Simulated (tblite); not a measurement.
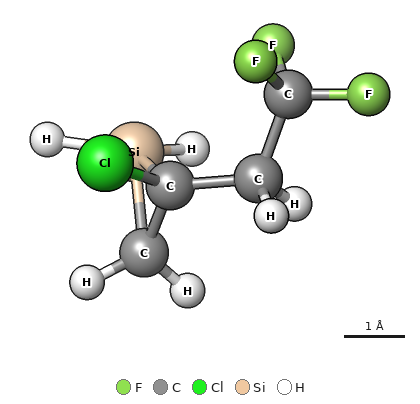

*The starting structure (ball-and-stick view, seen at a tilt).*

# Geometry relaxation, with input and output: C₄H₆ClF₃Si

C₄H₆ClF₃Si, computed with GFN2-xTB geometry optimisation, gas phase (tblite 0.8.0).

It belongs to a series of runs on one base structure; here: constitutional isomer.

**The input**
```
{"job": {"kind": "relax", "xc": "GFN2-xTB", "basis": "xTB"}, "charge": 0, "multiplicity": 1}
F      1.225600     1.993900     0.036900
C      1.869700     0.822100    -0.041900
F      2.876300     0.966300    -0.937000
F      2.452900     0.600600     1.154200
C      0.947800    -0.311500    -0.450500
C     -0.267700    -0.512300     0.423900
Cl     0.091600    -1.112000     2.059900
C     -1.495400    -1.073500    -0.198300
Si    -1.654500     0.708500     0.338000
H      1.518600    -1.245700    -0.483900
H      0.635500    -0.121400    -1.495800
H     -2.125800    -1.763800     0.365900
H     -1.550200    -1.215100    -1.264400
H     -1.803600     1.516900    -0.901500
H     -2.725300     0.755000     1.372600
```

The first line tells a small driver script what to run in tblite; the rest is the geometry in Å.

Hardware: 1 CPU thread, shared host.

Command:
```bash
OMP_NUM_THREADS=1 python <driver script> task.json out
```

**Log**
```
step      E/eV     max force
  0    -872.19266    2.751
  1    -872.32928    0.914
  2    -872.39425    0.746
  3    -872.46543    0.761
  4    -872.50623    0.698
  5    -872.55293    0.753
  6    -872.58122    0.543
  7    -872.60545    0.411
  8    -872.61983    0.416
  9    -872.63160    0.354
 10    -872.64306    0.303
 11    -872.65234    0.246
 12    -872.65657    0.114
 13    -872.65795    0.102
 14    -872.65880    0.094
 15    -872.65959    0.069
 16    -872.66017    0.056
 17    -872.66052    0.047
 18    -872.66079    0.048
 19    -872.66108    0.043
 20    -872.66140    0.047
 21    -872.66165    0.048
 22    -872.66179    0.035
 23    -872.66188    0.021
 24    -872.66195    0.021
 25    -872.66203    0.032
 26    -872.66212    0.038
 27    -872.66222    0.033
 28    -872.66232    0.028
 29    -872.66241    0.030
 30    -872.66250    0.025
 31    -872.66257    0.025
 32    -872.66262    0.017
 33    -872.66266    0.018
 34    -872.66269    0.014
 35    -872.66272    0.019
 36    -872.66277    0.021
 37    -872.66281    0.025
 38    -872.66286    0.024
 39    -872.66291    0.017
 40    -872.66296    0.021
 41    -872.66300    0.015
 42    -872.66303    0.013
 43    -872.66304    0.009
```

**Trajectory as extended XYZ (Å, eV, eV/Å), 15 of the 44 frames kept, from step=0 to step=43**
```
15
Properties=species:S:1:pos:R:3:forces:R:3 step=0 energy=-872.19266
F     1.2256    1.9939    0.0369    0.1800   0.0040  -0.0110
C     1.8697    0.8221   -0.0419    0.2190  -0.4730   0.2350
F     2.8763    0.9663   -0.9370   -0.3480   0.0970   0.3150
F     2.4529    0.6006    1.1542   -0.1180   0.2590  -0.3900
C     0.9478   -0.3115   -0.4505   -0.0770  -0.6220  -0.5840
C    -0.2677   -0.5123    0.4239    1.1900   0.1950   0.3350
Cl    0.0916   -1.1120    2.0599    0.1840  -0.2050  -0.0990
C    -1.4954   -1.0735   -0.1983   -1.4820  -0.5970  -0.3150
Si   -1.6545    0.7085    0.3380   -2.2040   1.6380  -0.1570
H     1.5186   -1.2457   -0.4839    0.2560   0.0840   0.1150
H     0.6355   -0.1214   -1.4958   -0.0170   0.1000   0.4570
H    -2.1258   -1.7638    0.3659    0.6910  -0.1100  -0.2670
H    -1.5502   -1.2151   -1.2644    0.4540  -0.5250  -0.0100
H    -1.8036    1.5169   -0.9015    0.2620  -0.0850   0.6890
H    -2.7253    0.7550    1.3726    0.8100   0.2400  -0.3130
15
Properties=species:S:1:pos:R:3:forces:R:3 step=3 energy=-872.46543
F     1.2370    1.9867    0.0356   -0.1010  -0.1400  -0.0270
C     1.8680    0.7952   -0.0381   -0.0970   0.1320  -0.0190
F     2.8612    0.9731   -0.9229    0.0900  -0.0480  -0.1350
F     2.4509    0.6135    1.1424    0.0630  -0.0850   0.1850
C     0.9488   -0.3391   -0.4634   -0.1980   0.0830   0.2870
C    -0.2721   -0.4826    0.4277   -0.3690   0.2390  -0.1050
Cl    0.1076   -1.1268    2.0488    0.0310  -0.0220  -0.2740
C    -1.5482   -1.0485   -0.2053   -0.0100  -0.1280  -0.1480
Si   -1.7494    0.7433    0.3140    0.2150  -0.4680  -0.1620
H     1.5444   -1.2521   -0.4784    0.0610  -0.1030   0.0390
H     0.6283   -0.1128   -1.4794   -0.0560   0.0030  -0.0670
H    -2.0893   -1.7944    0.3597    0.2880  -0.1500  -0.0970
H    -1.5164   -1.2593   -1.2682    0.2290  -0.2880   0.1950
H    -1.7869    1.5315   -0.8706    0.0780   0.6270  -0.3120
H    -2.6882    0.7806    1.3763   -0.2240   0.3460   0.6400
15
Properties=species:S:1:pos:R:3:forces:R:3 step=6 energy=-872.58122
F     1.2304    1.9694    0.0323   -0.1940   0.0720   0.0220
C     1.8606    0.7856   -0.0344    0.0840   0.0690   0.0680
F     2.8559    0.9696   -0.9250   -0.0400  -0.1580  -0.0230
F     2.4544    0.6137    1.1498   -0.0330  -0.0820  -0.0260
C     0.9339   -0.3488   -0.4503    0.0110   0.2010  -0.0990
C    -0.3131   -0.4425    0.4187    0.2820  -0.2560  -0.0310
Cl    0.1204   -1.1397    2.0085   -0.1580   0.0640  -0.0970
C    -1.5748   -1.0484   -0.2232    0.3710  -0.3960   0.0280
Si   -1.8159    0.7315    0.2791   -0.1260   0.1450   0.0160
H     1.5605   -1.2610   -0.4673   -0.4470   0.2080   0.1080
H     0.6185   -0.1083   -1.4706    0.0730  -0.0980   0.0020
H    -2.0331   -1.8398    0.3475   -0.0150  -0.0860   0.0310
H    -1.4648   -1.3281   -1.2576    0.0440  -0.1040  -0.1360
H    -1.7642    1.6118   -0.8715   -0.0020   0.1950   0.1440
H    -2.6730    0.8429    1.4421    0.1500   0.2260  -0.0060
15
Properties=species:S:1:pos:R:3:forces:R:3 step=9 energy=-872.63160
F     1.2110    1.9692    0.0344    0.0920   0.0450   0.0450
C     1.8597    0.7914   -0.0296   -0.1060  -0.0070  -0.0460
F     2.8506    0.9529   -0.9281   -0.0400   0.0340   0.0510
F     2.4525    0.6056    1.1515   -0.0480   0.0410  -0.0480
C     0.9274   -0.3297   -0.4509   -0.0480  -0.0050  -0.0420
C    -0.3113   -0.4452    0.4100   -0.0870   0.1250   0.0180
Cl    0.1090   -1.1390    1.9883   -0.0300  -0.0180   0.1770
C    -1.5466   -1.0804   -0.2291   -0.0720   0.0770  -0.0540
Si   -1.8380    0.7231    0.2644    0.0960  -0.1960  -0.0660
H     1.5209   -1.2479   -0.4512   -0.0600  -0.0900   0.0520
H     0.6218   -0.1146   -1.4737    0.0170   0.0580  -0.1240
H    -2.0125   -1.8675    0.3466    0.0500  -0.0210  -0.0030
H    -1.4398   -1.3661   -1.2661    0.0310  -0.0480  -0.0260
H    -1.7576    1.6636   -0.8544   -0.0360  -0.0860   0.3120
H    -2.6515    0.8925    1.4659    0.2410   0.0900  -0.2430
15
Properties=species:S:1:pos:R:3:forces:R:3 step=12 energy=-872.65657
F     1.2100    1.9761    0.0409    0.0590   0.0340  -0.0040
C     1.8484    0.7938   -0.0311   -0.0110   0.0120  -0.0170
F     2.8423    0.9481   -0.9248    0.0100   0.0890  -0.0450
F     2.4441    0.6052    1.1470   -0.0550  -0.0090   0.0390
C     0.9161   -0.3212   -0.4575   -0.0580  -0.0760   0.0380
C    -0.3167   -0.4364    0.4082   -0.0600  -0.0720   0.0180
Cl    0.0974   -1.1389    1.9952   -0.0150   0.0620   0.0130
C    -1.5392   -1.0965   -0.2402   -0.0480  -0.0490  -0.0390
Si   -1.8448    0.6993    0.2480    0.0820  -0.0510   0.0040
H     1.4886   -1.2502   -0.4351    0.0730  -0.0830  -0.0270
H     0.6261   -0.1113   -1.4888   -0.0150   0.0340   0.0030
H    -1.9921   -1.8867    0.3444    0.0240   0.0230  -0.0400
H    -1.4197   -1.3963   -1.2743    0.0110   0.0060   0.0420
H    -1.7574    1.6874   -0.8059   -0.0100   0.0520  -0.0140
H    -2.6074    0.9357    1.4520    0.0110   0.0290   0.0280
15
Properties=species:S:1:pos:R:3:forces:R:3 step=15 energy=-872.65959
F     1.2153    1.9797    0.0409   -0.0150  -0.0020  -0.0090
C     1.8465    0.7940   -0.0325    0.0010  -0.0070   0.0080
F     2.8407    0.9556   -0.9273   -0.0310   0.0060   0.0150
F     2.4377    0.6044    1.1488   -0.0220  -0.0140  -0.0100
C     0.9132   -0.3270   -0.4564    0.0620   0.0080  -0.0190
C    -0.3202   -0.4431    0.4089    0.0530  -0.0290  -0.0250
Cl    0.0948   -1.1332    1.9986   -0.0200   0.0250   0.0330
C    -1.5425   -1.0998   -0.2432    0.0170   0.0020   0.0190
Si   -1.8403    0.6959    0.2469   -0.0070   0.0510   0.0050
H     1.4920   -1.2566   -0.4367    0.0020   0.0230  -0.0280
H     0.6247   -0.1086   -1.4880   -0.0170  -0.0200   0.0400
H    -1.9902   -1.8887    0.3416   -0.0480  -0.0500   0.0030
H    -1.4167   -1.3991   -1.2739    0.0050  -0.0160  -0.0390
H    -1.7584    1.6929   -0.8016   -0.0020   0.0130   0.0020
H    -2.6012    0.9416    1.4520    0.0240   0.0090   0.0070
15
Properties=species:S:1:pos:R:3:forces:R:3 step=18 energy=-872.66079
F     1.2154    1.9813    0.0403   -0.0420  -0.0220   0.0040
C     1.8451    0.7944   -0.0325   -0.0080   0.0020   0.0030
F     2.8376    0.9599   -0.9274    0.0120  -0.0090   0.0130
F     2.4323    0.6023    1.1494    0.0140   0.0010   0.0040
C     0.9163   -0.3287   -0.4569   -0.0130  -0.0010   0.0040
C    -0.3174   -0.4488    0.4071   -0.0100   0.0360   0.0130
Cl    0.0906   -1.1271    2.0039   -0.0080   0.0100   0.0100
C    -1.5417   -1.1033   -0.2435    0.0000   0.0010   0.0000
Si   -1.8359    0.6967    0.2466    0.0140  -0.0210  -0.0090
H     1.4939   -1.2579   -0.4406    0.0380   0.0110  -0.0220
H     0.6222   -0.1094   -1.4851   -0.0150  -0.0130  -0.0160
H    -1.9939   -1.8939    0.3393   -0.0090   0.0070  -0.0270
H    -1.4150   -1.4019   -1.2764   -0.0070   0.0020   0.0210
H    -1.7593    1.6979   -0.7988    0.0040  -0.0030   0.0020
H    -2.5946    0.9466    1.4528    0.0310   0.0000   0.0010
15
Properties=species:S:1:pos:R:3:forces:R:3 step=22 energy=-872.66179
F     1.2060    1.9772    0.0406   -0.0090  -0.0110   0.0090
C     1.8424    0.7939   -0.0319   -0.0040  -0.0090  -0.0020
F     2.8369    0.9621   -0.9240   -0.0010   0.0070   0.0040
F     2.4302    0.6014    1.1502   -0.0070   0.0140  -0.0020
C     0.9172   -0.3314   -0.4576   -0.0060  -0.0070  -0.0060
C    -0.3159   -0.4492    0.4081   -0.0020  -0.0350  -0.0030
Cl    0.0854   -1.1191    2.0103    0.0020   0.0050  -0.0080
C    -1.5412   -1.1046   -0.2430    0.0010   0.0020  -0.0030
Si   -1.8318    0.6960    0.2444   -0.0100   0.0080  -0.0040
H     1.5040   -1.2556   -0.4490   -0.0100   0.0030   0.0100
H     0.6167   -0.1131   -1.4847    0.0050   0.0020  -0.0030
H    -1.9993   -1.8970    0.3324    0.0070   0.0160   0.0140
H    -1.4146   -1.4036   -1.2752    0.0090   0.0130  -0.0070
H    -1.7588    1.7011   -0.7971    0.0070  -0.0050  -0.0100
H    -2.5817    0.9500    1.4546    0.0180  -0.0020   0.0110
15
Properties=species:S:1:pos:R:3:forces:R:3 step=25 energy=-872.66203
F     1.2023    1.9747    0.0419   -0.0110   0.0030  -0.0030
C     1.8411    0.7930   -0.0320   -0.0060   0.0060   0.0060
F     2.8366    0.9635   -0.9228   -0.0160   0.0040   0.0010
F     2.4289    0.6029    1.1504   -0.0070  -0.0040   0.0050
C     0.9164   -0.3328   -0.4582    0.0150   0.0020  -0.0010
C    -0.3163   -0.4523    0.4078    0.0050   0.0280  -0.0150
Cl    0.0848   -1.1172    2.0106    0.0050  -0.0100   0.0030
C    -1.5412   -1.1046   -0.2435   -0.0070  -0.0010  -0.0050
Si   -1.8317    0.6960    0.2432    0.0120   0.0020   0.0030
H     1.5050   -1.2553   -0.4494   -0.0080  -0.0160   0.0050
H     0.6163   -0.1137   -1.4854    0.0050  -0.0030   0.0020
H    -1.9994   -1.8956    0.3327   -0.0080  -0.0040   0.0120
H    -1.4133   -1.4023   -1.2757    0.0010   0.0020  -0.0120
H    -1.7577    1.7011   -0.7982    0.0050  -0.0070  -0.0090
H    -2.5762    0.9507    1.4566    0.0140  -0.0020   0.0080
15
Properties=species:S:1:pos:R:3:forces:R:3 step=28 energy=-872.66232
F     1.1947    1.9718    0.0431   -0.0050   0.0110  -0.0060
C     1.8382    0.7925   -0.0310   -0.0020   0.0080   0.0030
F     2.8334    0.9665   -0.9208   -0.0040   0.0130  -0.0060
F     2.4257    0.6044    1.1516   -0.0050  -0.0090   0.0090
C     0.9173   -0.3348   -0.4594   -0.0070  -0.0050   0.0090
C    -0.3157   -0.4532    0.4055   -0.0040   0.0130   0.0150
Cl    0.0842   -1.1156    2.0113    0.0000  -0.0050  -0.0210
C    -1.5418   -1.1048   -0.2448    0.0060   0.0060   0.0050
Si   -1.8292    0.6967    0.2421    0.0110   0.0010   0.0030
H     1.5052   -1.2574   -0.4495    0.0010  -0.0140   0.0010
H     0.6167   -0.1153   -1.4861    0.0130  -0.0050  -0.0030
H    -2.0011   -1.8938    0.3346    0.0050   0.0020  -0.0220
H    -1.4118   -1.4000   -1.2780   -0.0180  -0.0110   0.0180
H    -1.7552    1.6997   -0.8013    0.0010  -0.0060  -0.0050
H    -2.5651    0.9512    1.4608    0.0080   0.0010   0.0010
15
Properties=species:S:1:pos:R:3:forces:R:3 step=31 energy=-872.66257
F     1.1883    1.9706    0.0433    0.0050  -0.0050   0.0040
C     1.8357    0.7930   -0.0299    0.0000  -0.0050  -0.0060
F     2.8301    0.9709   -0.9199    0.0040   0.0100   0.0060
F     2.4222    0.6047    1.1534   -0.0050   0.0070  -0.0090
C     0.9179   -0.3369   -0.4593    0.0020   0.0030  -0.0040
C    -0.3153   -0.4523    0.4049    0.0050  -0.0240  -0.0030
Cl    0.0842   -1.1158    2.0091    0.0010  -0.0100   0.0020
C    -1.5419   -1.1036   -0.2450    0.0020   0.0080   0.0060
Si   -1.8262    0.6983    0.2418   -0.0070   0.0110   0.0010
H     1.5051   -1.2609   -0.4489   -0.0060   0.0150   0.0080
H     0.6191   -0.1173   -1.4868    0.0090  -0.0090   0.0000
H    -2.0019   -1.8921    0.3337    0.0020  -0.0030  -0.0100
H    -1.4132   -1.3994   -1.2779   -0.0120  -0.0070   0.0070
H    -1.7529    1.6974   -0.8052   -0.0010   0.0000  -0.0020
H    -2.5555    0.9515    1.4646    0.0020   0.0080  -0.0010
15
Properties=species:S:1:pos:R:3:forces:R:3 step=34 energy=-872.66269
F     1.1855    1.9698    0.0439   -0.0040   0.0030   0.0020
C     1.8344    0.7930   -0.0300    0.0010   0.0060  -0.0010
F     2.8290    0.9741   -0.9189    0.0060   0.0020   0.0010
F     2.4201    0.6054    1.1536    0.0040   0.0020   0.0010
C     0.9181   -0.3375   -0.4596    0.0020   0.0010  -0.0020
C    -0.3150   -0.4537    0.4045   -0.0030   0.0060  -0.0030
Cl    0.0842   -1.1173    2.0083    0.0020  -0.0120   0.0050
C    -1.5420   -1.1026   -0.2447   -0.0120  -0.0070  -0.0040
Si   -1.8251    0.6995    0.2417    0.0080  -0.0050   0.0020
H     1.5046   -1.2612   -0.4475    0.0120   0.0010   0.0060
H     0.6212   -0.1194   -1.4875   -0.0020  -0.0060  -0.0080
H    -2.0019   -1.8921    0.3321   -0.0070  -0.0050   0.0090
H    -1.4152   -1.4003   -1.2771   -0.0040   0.0030  -0.0090
H    -1.7519    1.6969   -0.8069   -0.0020   0.0020  -0.0010
H    -2.5503    0.9533    1.4664   -0.0030   0.0100   0.0010
15
Properties=species:S:1:pos:R:3:forces:R:3 step=37 energy=-872.66281
F     1.1817    1.9692    0.0449   -0.0030   0.0090  -0.0050
C     1.8332    0.7941   -0.0303   -0.0010   0.0050   0.0050
F     2.8289    0.9783   -0.9173   -0.0040  -0.0010  -0.0030
F     2.4183    0.6068    1.1536    0.0040  -0.0030   0.0050
C     0.9190   -0.3382   -0.4605   -0.0020  -0.0070   0.0060
C    -0.3147   -0.4554    0.4034   -0.0030   0.0000   0.0050
Cl    0.0846   -1.1214    2.0082   -0.0030   0.0010  -0.0250
C    -1.5440   -1.1024   -0.2448    0.0040  -0.0050   0.0000
Si   -1.8225    0.7007    0.2422   -0.0010  -0.0080   0.0000
H     1.5067   -1.2608   -0.4449    0.0170  -0.0050   0.0010
H     0.6234   -0.1231   -1.4897   -0.0020  -0.0040   0.0030
H    -2.0037   -1.8925    0.3320   -0.0020   0.0070   0.0060
H    -1.4189   -1.4000   -1.2777   -0.0030   0.0070  -0.0020
H    -1.7513    1.6959   -0.8094   -0.0010  -0.0040   0.0090
H    -2.5450    0.9568    1.4683   -0.0010   0.0090  -0.0050
15
Properties=species:S:1:pos:R:3:forces:R:3 step=40 energy=-872.66296
F     1.1778    1.9698    0.0453    0.0050  -0.0070  -0.0020
C     1.8318    0.7959   -0.0300   -0.0050  -0.0080   0.0000
F     2.8280    0.9828   -0.9162   -0.0140  -0.0040   0.0000
F     2.4170    0.6082    1.1542   -0.0070   0.0060  -0.0050
C     0.9203   -0.3398   -0.4607    0.0100   0.0010   0.0010
C    -0.3146   -0.4573    0.4023    0.0090  -0.0130  -0.0140
Cl    0.0849   -1.1267    2.0044   -0.0010  -0.0020  -0.0020
C    -1.5459   -1.1028   -0.2448    0.0100   0.0080   0.0020
Si   -1.8203    0.7008    0.2429   -0.0130  -0.0010  -0.0010
H     1.5118   -1.2607   -0.4415   -0.0010   0.0110  -0.0010
H     0.6257   -0.1281   -1.4912    0.0040  -0.0040   0.0160
H    -2.0059   -1.8921    0.3331    0.0030   0.0080  -0.0030
H    -1.4238   -1.3987   -1.2786   -0.0020   0.0020   0.0040
H    -1.7508    1.6943   -0.8105    0.0020  -0.0030   0.0090
H    -2.5403    0.9624    1.4695    0.0000   0.0050  -0.0050
15
Properties=species:S:1:pos:R:3:forces:R:3 step=43 energy=-872.66304
F     1.1754    1.9695    0.0454   -0.0040  -0.0020   0.0000
C     1.8303    0.7963   -0.0298    0.0000   0.0000  -0.0010
F     2.8261    0.9848   -0.9157   -0.0030  -0.0040  -0.0070
F     2.4155    0.6094    1.1544   -0.0030   0.0040   0.0020
C     0.9214   -0.3408   -0.4606    0.0000  -0.0010   0.0010
C    -0.3140   -0.4590    0.4007    0.0000   0.0020   0.0030
Cl    0.0848   -1.1295    2.0022    0.0000  -0.0040   0.0080
C    -1.5461   -1.1028   -0.2451    0.0000   0.0010  -0.0040
Si   -1.8201    0.7004    0.2429    0.0030   0.0000   0.0020
H     1.5147   -1.2601   -0.4398    0.0030  -0.0010  -0.0010
H     0.6272   -0.1310   -1.4911    0.0040   0.0010  -0.0020
H    -2.0065   -1.8914    0.3334    0.0030   0.0020  -0.0020
H    -1.4260   -1.3982   -1.2790   -0.0010  -0.0010  -0.0040
H    -1.7502    1.6937   -0.8099    0.0020   0.0020   0.0000
H    -2.5368    0.9666    1.4700   -0.0040   0.0010   0.0020
```

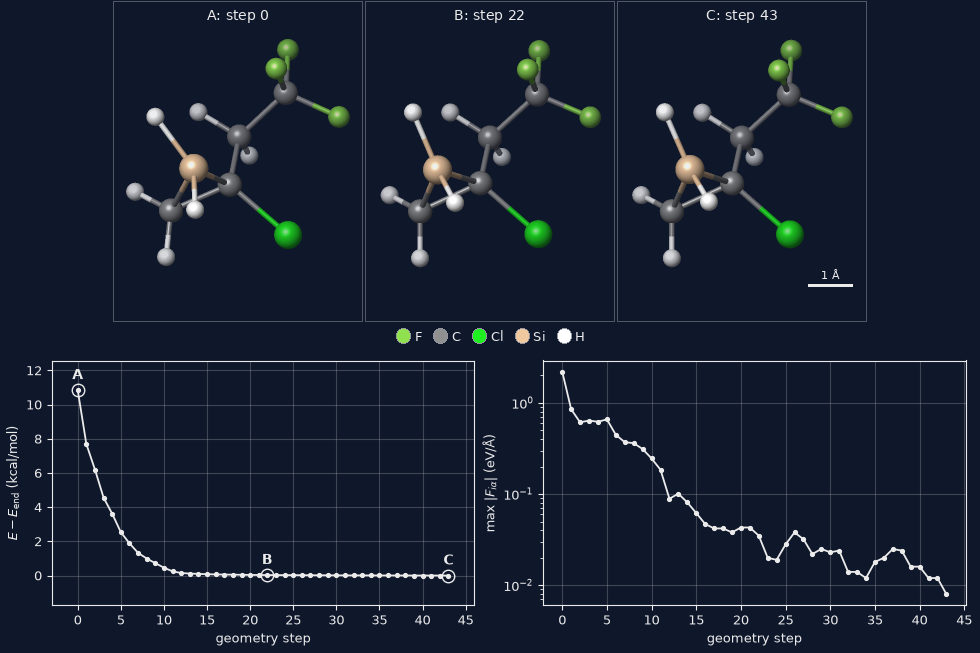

*Frames of the relaxation (ball-and-stick view, seen at a tilt) above the curves, on which the letters mark them (steps are counted from 0).*

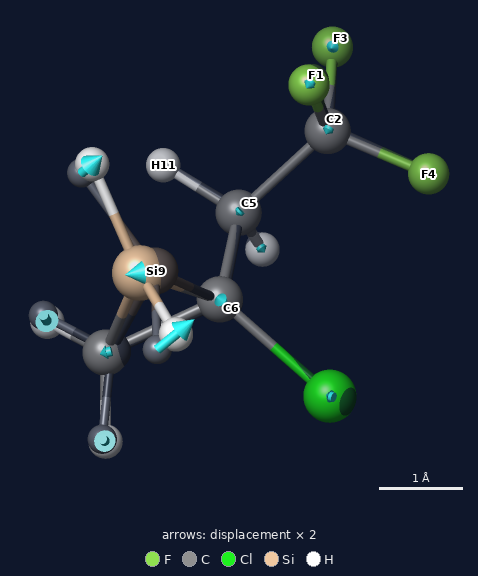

*Start (faint) and end (solid) with the displacements as teal arrows, magnified 2 times (ball-and-stick view, seen at a tilt). The two geometries are laid on each other by the best rigid fit.*

The energy falls by 10.8 kcal/mol in 43 geometry steps. Largest force component: 2.2 eV/Å at the start, 0.008 eV/Å at the end. H15 moves most after the best rigid fit: 0.30 Å. By element the largest moves are H 0.30 Å, Si 0.19 Å, C 0.07 Å, Cl 0.06 Å, F 0.06 Å. Among the contacts that change: C6–Si9 1.850 → 1.907 Å, C6–C8 1.486 → 1.533 Å, Si9–H14 1.487 → 1.449 Å, C8–Si9 1.868 → 1.888 Å. Among the angles that change: C8–Si9–H15 106.9° → 117.8°, C8–Si9–H14 106.7° → 117.4°, Si9–C8–H13 113.9° → 121.6°. (Atoms are counted from 1 in the order of the input.)

**Summary**

| quantity | value |
| --- | --- |
| outcome | converged |
| total energy | −872.6630 eV |
| wall time | 0.62 s |
| peak memory | 0.18 GiB |

Hardware: one thread of Arm Neoverse N1. The machine was shared with other jobs.
